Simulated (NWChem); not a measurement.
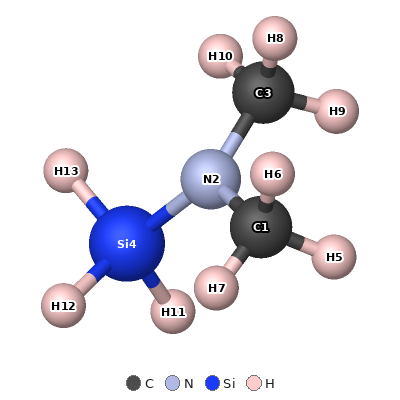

Structure of C₂H₉NSi, SMILES CN(C)[SiH3].

Unscaled harmonic wavenumbers and double-harmonic intensities, HF/6-31G(d) with NWChem 7.3.0, at a geometry relaxed at this level, isolated molecule. Modes within 2 cm⁻¹ of each other count as one line, with their intensities summed. Lorentzian lines of 12 cm⁻¹ full width. Close modes add up in the curve.

### Which lines are the most intense, and is the structure a minimum?

The most intense lines lie at 1074.1 cm⁻¹ (620.9 km/mol), 2316.0 cm⁻¹ (286.9 km/mol) and 2376.8 cm⁻¹ (241.0 km/mol). It has no imaginary mode, so it is a minimum.

```csv
cm⁻¹,km/mol
120.0,0.2
136.8,3.6
217.7,0.1
269.6,7.1
302.6,0.3
396.5,1.4
705.5,14.1
765.7,76.8
782.0,49.6
1020.2,140.5
1074.1 (×2),620.9
1103.8,25.3
1190.6,13.6
1230.0,1.4
1282.3,8.3
1324.5,115.7
1447.0,66.9
1600.0,6.2
1633.3 (×2),6.6
1644.1,9.0
1659.0,10.9
1673.9,2.3
2316.0,286.9
2376.8,241.0
2381.8,137.8
3153.2,52.0
3161.1,121.0
3213.9 (×2),127.1
3270.3,38.0
3272.5,42.3
```

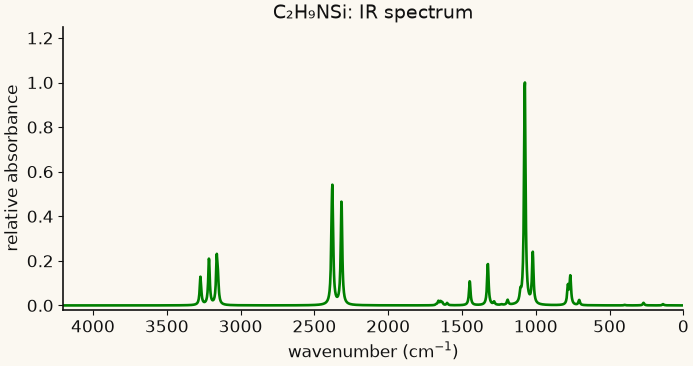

Known limits of this run: double-zeta basis; Hartree-Fock puts harmonic wavenumbers well above measured bands, often by about a tenth and by far more where static correlation matters.

The NWChem run behind this (13 atoms in its input) took 2.7 min of wall time on one thread of Intel Xeon Platinum 8488C (Sapphire Rapids). Launch command: `nwchem nw.nw > nw.out`. The host was shared with other jobs, which can slow a run.
